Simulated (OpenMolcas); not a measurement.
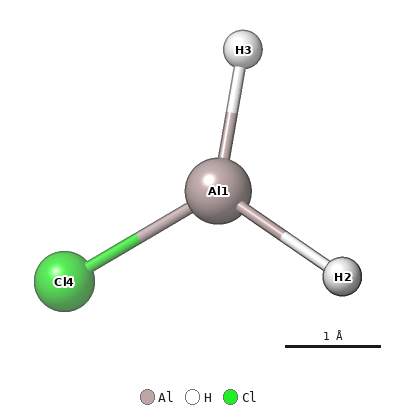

Fig. 1: The input geometry (ball-and-stick view, seen at a tilt; atoms are numbered from 1 in the order of the input). Sticks mark near contacts. Bond lengths as drawn: Al–Cl 2.01 Å and Al–H 1.54 to 1.92 Å.

# Run report: AlH$_{2}$Cl, single-point calculation

- system: AlH$_{2}$Cl
- method: CASPT2/STO-3G (OpenMolcas 26.06)

A bond length was changed on purpose from its optimised value.

Input file:
```
* AlClH2 CASPT2

&gateway
 baslib = $CurrDir
 coord = coord.xyz
 basis = STO-3G
 group = NoSym

&seward

&rasscf
 fileorb = $CurrDir/step2.RasOrb
 spin = 1
 nactel = 2 0 0
 inactive = 15
 ras2 = 2
 orblisting = Nothing
 orbappear = Compact

&caspt2
 imaginary = 0.1
 frozen = 10
```

File coord.xyz:
```
4

Al    -0.334495     0.076288    -0.006077
H      1.587020     0.109500     0.013310
H     -1.035365     1.444798    -0.023377
Cl    -1.369985    -1.650522     0.004523
```

Run as:
```bash
export MOLCAS_MEM=1860
pymolcas step3.input > step3.log
```

What the program printed:
```
--- Start Module: gateway ---

                                              &GATEWAY

                       available to each process: 1.9 GB of memory, 1 thread

 Basis Set     1 Label: AL.STO-3G
 Basis set is read from library:.
 basistype.tbl is not found

 Basis Set     2 Label: H.STO-3G
 Basis set is read from library:.
 basistype.tbl is not found

 Basis Set     3 Label: CL.STO-3G
 Basis set is read from library:.
 basistype.tbl is not found

++    Symmetry information:
      ---------------------

                    Character Table for C1

                             E
                    a        1  x, y, xy, Rz, z, xz, Ry, yz, Rx, I
--

++    Basis set information:
      ----------------------

      Basis set label: AL.STO-3G.........

      Electronic valence basis set:
      ------------------
      Associated Effective Charge  13.000000 au
      Associated Actual Charge     13.000000 au
      Nuclear Model: Point charge

      Shell  nPrim  nBasis  Cartesian Spherical Contaminant
         s       9       3        X
         p       6       2        X

      Basis set label: H.STO-3G.........

      Electronic valence basis set:
      ------------------
      Associated Effective Charge   1.000000 au
      Associated Actual Charge      1.000000 au
      Nuclear Model: Point charge

      Shell  nPrim  nBasis  Cartesian Spherical Contaminant
         s       3       1        X

      Basis set label: CL.STO-3G.........

      Electronic valence basis set:
      ------------------
      Associated Effective Charge  17.000000 au
      Associated Actual Charge     17.000000 au
      Nuclear Model: Point charge

      Shell  nPrim  nBasis  Cartesian Spherical Contaminant
         s       9       3        X
         p       6       2        X
--

++    Molecular structure info:
      -------------------------

                    ************************************************
                    **** Cartesian Coordinates / bohr, angstrom ****
                    ************************************************

     Center  Label                x              y              z                     x              y              z
        1      AL1             -0.632104       0.144163      -0.011484             -0.334495       0.076288      -0.006077
        2      H2               2.999033       0.206925       0.025152              1.587020       0.109500       0.013310
        3      H3              -1.956556       2.730273      -0.044176             -1.035365       1.444798      -0.023377
        4      CL4             -2.588896      -3.119035       0.008547             -1.369985      -1.650522       0.004523

                    ***************************************
                    *    InterNuclear Distances / bohr    *
                    ***************************************

               1 AL1           2 H2            3 H3            4 CL4
    1 AL1      0.000000
    2 H2       3.631864        0.000000
    3 H3       2.905719        5.561471        0.000000
    4 CL4      3.804983        6.502864        5.883624        0.000000

                    *******************************************
                    *    InterNuclear Distances / angstrom    *
                    *******************************************

               1 AL1           2 H2            3 H3            4 CL4
    1 AL1      0.000000
    2 H2       1.921900        0.000000
    3 H3       1.537640        2.943004        0.000000
    4 CL4      2.013511        3.441167        3.113480        0.000000
--

            Nuclear Potential Energy             71.81850593 au

--- Stop Module: gateway /rc=_RC_ALL_IS_WELL_ ---

--- Start Module: seward ---

                                              &SEWARD

                       available to each process: 1.9 GB of memory, 1 thread

               SEWARD will generate:
                  Multipole Moment integrals up to order  2
                  Kinetic Energy integrals
                  Nuclear Attraction integrals (point charge)
                  One-Electron Hamiltonian integrals
                  Velocity integrals
                  Orbital angular momentum around ( -1.6655  -1.5980  -0.0005 )
                  Velocity quadrupole around ( -1.6655  -1.5980  -0.0005 )
                  Two-Electron Repulsion integrals

                   Integrals are discarded if absolute value <: 1.00E-14
                   Integral cutoff threshold is set to       <: 1.00E-16

            Nuclear Potential Energy             71.81850593 au

      Basis set specifications :
      Symmetry species         a
      Basis functions           20

--- Stop Module: seward /rc=_RC_ALL_IS_WELL_ ---

--- Start Module: rasscf ---

                                              &RASSCF

                       available to each process: 1.9 GB of memory, 1 thread

      Header of the ONEINT file:
      --------------------------

      OrdInt status: non-squared

      Cartesian coordinates in angstrom:
      -----------------------------------------------------
      No.  Label        X            Y            Z
      -----------------------------------------------------
       1   AL1       -0.33449500   0.07628800  -0.00607700
       2   H2         1.58702000   0.10950000   0.01331000
       3   H3        -1.03536500   1.44479800  -0.02337700
       4   CL4       -1.36998500  -1.65052200   0.00452300
      -----------------------------------------------------
      Nuclear repulsion energy =   71.81850593

++    Wave function specifications:
      -----------------------------

      Number of closed shell electrons          30
      Number of electrons in active shells       2
      Max number of holes in RAS1 space          0
      Max nr of electrons in RAS3 space          0
      Number of inactive orbitals               15
      Number of active orbitals                  2
      Number of secondary orbitals               3
      Spin quantum number                      0.0
      State symmetry                             1
--

++    Orbital specifications:
      -----------------------

      Symmetry species                           1
                                                 a
      Frozen orbitals                            0
      Inactive orbitals                         15
      Active orbitals                            2
      RAS1 orbitals                              0
      RAS2 orbitals                              2
      RAS3 orbitals                              0
      Secondary orbitals                         3
      Deleted orbitals                           0
      Number of basis functions                 20
--

++    CI expansion specifications:
      ----------------------------

      Number of CSFs                             3
      Number of spin combinations                3
      Number of determinants                     4
      Number of root(s) required                 1
      Root chosen for geometry opt.              1
      CI root used                               1

      highest root included in the CI            1
      max. size of the explicit Hamiltonian      3
--

++    Optimization specifications:
      ----------------------------

      RASSCF algorithm: Conventional
      Maximum number of macro iterations       200
      Maximum number of SX iterations          100
      Threshold for RASSCF energy            1.000E-08
      Threshold for max MO rotation          1.000E-01
      Threshold for max BLB element          1.000E-04
      Level shift parameter                  5.000E-01
      Make Quasi-Newton update
--

      The MO-coefficients are taken from the file:
      step2.RasOrb
      Title: RASSCF average (pseudo-natural) orbitals

      Total molecular charge    0.00

      ************************************************************************************************************************
      *                                            Wave function control section                                             *
      ************************************************************************************************************************

                                         RASSCF iterations: Energy and convergence statistics
                                         ----------------------------------------------------

          iter iter root      energy       change     param      element    value   shift minimum  type update hh:mm:ss
 Nr of preliminary CI iterations:   1
        1   1    3    1  -694.79971539    0.00E+00  -3.10E-06   12  18 1 -1.12E-06   0.00   0.00    SX    NO    0:00:00
        2   1    2    1  -694.79971539   -9.78E-12  -1.29E-06   16  19 1  3.64E-07   0.00   0.00    SX    NO    0:00:00
        3   1    2    1  -694.79971539   -9.09E-13  -5.93E-07   16  19 1  1.81E-07   0.00   0.00    SX    NO    0:00:00
        4   1    2    1  -694.79971539    1.02E-12  -2.78E-07   16  19 1  8.65E-08   0.00   0.00    SX    NO    0:00:00
      Convergence after  4 iterations
        5   1    2    1  -694.79971539   -1.71E-12  -2.78E-07   16  19 1  4.12E-08   0.00   0.00    SX    NO    0:00:00

      ************************************************************************************************************************
                                                      Wave function printout:
                       occupation of active orbitals, and spin coupling of open shells (u,d: Spin up or down)
      ************************************************************************************************************************

      Note: transformation to natural orbitals
      has been made, which may change the order of the CSFs.

      printout of CI-coefficients larger than  0.05 for root  1
      energy=    -694.799715
      conf/sym  11     Coeff  Weight
             1  20   0.98168 0.96370
             3  02  -0.19051 0.03630

      Natural orbitals and occupation numbers for root  1
      sym 1:   1.927410   0.072590

      ************************************************************************************************************************
      *                                                    Final results                                                     *
      ************************************************************************************************************************

++    Final optimization conditions:
      ------------------------------

      Average CI energy                            -694.79971539
      RASSCF energy for state  1                   -694.79971539
      Super-CI energy                                -0.00000000
      RASSCF energy change                           -0.00000000
      Max change in MO coefficients              -3.547E-07
      Max non-diagonal density matrix element    -2.779E-07
      Maximum BLB matrix element                  4.124E-08
      (orbital pair  16,  19 in symmetry   1)
      Norm of electronic gradient            9.044E-08
--

      Final state energy(ies):
      ------------------------

::    RASSCF root number  1 Total energy:   -694.79971539
      Von Neumann Entropy (Root   1) =  0.22504

      Mulliken population analysis for root number:  1
      -----------------------------------------------

++    Molecular charges:
      ------------------

      Mulliken charges per centre
      ---------------------------

                AL1     H2      H3      CL4
      Total   12.0576  1.1985  1.2471 17.4969

      N-E      0.9424 -0.1985 -0.2471 -0.4969

      Total electronic charge=   32.000000

      Total            charge=   -0.000000
--

      Expectation values of various properties for root number:  1
      -----------------------------------------------------------

++    Molecular properties:
      ---------------------

      Charge (e):
                      =   -0.0000
      Dipole Moment (debye):
      Origin of the operator (angstrom)=   -0.8813   -0.8456   -0.0002
                   X=  1.0781E+00               Y=  2.0326E+00               Z= -2.5482E-02           Total=  2.3009E+00
      Quadrupole Moment (debye*angstrom):
      Origin of the operator (angstrom)=   -0.8813   -0.8456   -0.0002
                  XX= -2.6468E+01              XY= -1.0539E+00              XZ= -5.2227E-02              YY= -2.6936E+01
                  YZ=  5.0974E-02              ZZ= -1.9888E+01
      In traceless form (debye*angstrom)
                  XX= -3.0563E+00              XY= -1.5809E+00              XZ= -7.8341E-02              YY= -3.7581E+00
                  YZ=  7.6462E-02              ZZ=  6.8143E+00
--

      Average orbitals are written to the RASORB file
      Natural orbitals for root   1 are written to the RASORB.1 file
      Spin density orbitals for root   1 are written to the SPDORB.1 file

--- Stop Module: rasscf /rc=_RC_ALL_IS_WELL_ ---

--- Start Module: caspt2 ---

                                              &CASPT2

                       available to each process: 1.9 GB of memory, 1 thread

 ###############################################################################
 ###    WARNING: User changed nr of frozen orbitals.                         ###
 ###############################################################################

++    Wave function specifications:
      -----------------------------

      Number of closed shell electrons          10
      Number of electrons in active shells       2
      Max number of holes in RAS1 space          0
      Max number of electrons in RAS3 space      0
      Number of inactive orbitals                5
      Number of active orbitals                  2
      Number of secondary orbitals               3
      Spin quantum number                      0.0
      State symmetry                             1
      Number of CSFs                             3
      Number of CASSCF root(s) available         1
      CASPT2 state passed to geometry opt.       1
      A file JOBMIX will be created
      This is a CASSCF or RASSCF reference function
--

++    Orbital specifications:
      -----------------------

      Symmetry species                           1
                                                 a
      Frozen orbitals                           10
      Inactive orbitals                          5
      Active orbitals                            2
      Secondary orbitals                         3
      Deleted orbitals                           0
      Number of basis functions                 20
--

++    CASPT2 specifications:
      ----------------------

      Type of calculation                        SS-CASPT2
      Fock operator                              state-specific
      IPEA shift                                 0.25
      Real shift                                 0.00
      Imaginary shift                            0.10
      The input orbitals will be transformed to quasi-canonical
--

--------------------------------------------------------------------------------
 Estimated memory requirements:
  POLY3 :                   250070
  RHS:                      250476
  SIGMA :                   250480
  PRPCTL:                        0
 Available workspace:    232491508

++ CASPT2 computation for group   1

********************************************************************************
 Multi-State initialization phase begins for group   1
--------------------------------------------------------------------------------
********************************************************************************
 Compute H0 matrices for state    1
--------------------------------------------------------------------------------
--------------------------------------------------------------------------------
 H0 matrices have been computed.

********************************************************************************
  CASPT2 EQUATION SOLUTION
--------------------------------------------------------------------------------

  Total nr of CASPT2 parameters:
   Before reduction:         620
   After  reduction:         457

 Variance of |WF0>:       0.0412961064

 The contributions to the second order correlation energy in atomic units.
-----------------------------------------------------------------------------------------------------------------------------
  IT.      VJTU        VJTI        ATVX        AIVX        VJAI        BVAT        BJAT        BJAI        TOTAL       RNORM
-----------------------------------------------------------------------------------------------------------------------------
   1     0.000000   -0.000369    0.000000   -0.000816   -0.003387   -0.000247   -0.001596   -0.015658   -0.022073    0.001259
   2     0.000000   -0.000376    0.000000   -0.000819   -0.003393   -0.000251   -0.001608   -0.015697   -0.022144    0.000107
   3     0.000000   -0.000376    0.000000   -0.000819   -0.003392   -0.000251   -0.001608   -0.015695   -0.022141    0.000012
-----------------------------------------------------------------------------------------------------------------------------

  FINAL CASPT2 RESULT:

      Reference energy:        -694.7997153940
      E2 (Non-variational):      -0.0221406562
      Shift correction:          -0.0000666969
      E2 (Variational):          -0.0222073532
      Total energy:            -694.8219227472
      Residual norm:              0.0000008203
      Reference weight:           0.98795

      Contributions to the CASPT2 correlation energy
      Active & Virtual Only:         -0.0002509314
      One Inactive Excited:          -0.0024268590
      Two Inactive Excited:          -0.0194628658

++ Denominators, etc.
--------------------------------------------------------------------------------------------------------------
 Report on small energy denominators, large coefficients, and large energy contributions.
CASE  SYMM ACTIVE-MIX  NON-ACTIVE INDICES          DENOMINATOR     RHS VALUE       COEFFICIENT     CONTRIBUTION
BJAIP    1  Se1.019 In1.012 Se1.019 In1.012         1.97215149      0.06251923     -0.03257745     -0.00203672
BJAIP    1  Se1.019 In1.012 Se1.020 In1.013         2.03886960      0.05862348     -0.02994514     -0.00175549
--

   (Skipping property calculation,
    use PROP keyword to activate)
--

  Total CASPT2 energies:
::    CASPT2 Root  1     Total energy:   -694.82192275

  A NEW JOBIPH FILE NAMED 'JOBMIX' IS PREPARED.
********************************************************************************
--- Stop Module: caspt2 /rc=_RC_ALL_IS_WELL_ ---

.##################.
.# Happy landing! #.
.##################.

    Timing: Wall=1.26 User=0.93 System=0.32
```

Summary:

```csv
quantity,value
outcome,converged
total energy,−694.821923 hartree
CASSCF energy,−694.799715 hartree
basis functions,20
hardware,"1 thread of Arm Neoverse V2, 24 GiB of memory available, shared host"
wall time,1.4 s
peak memory,0.37 GiB
```
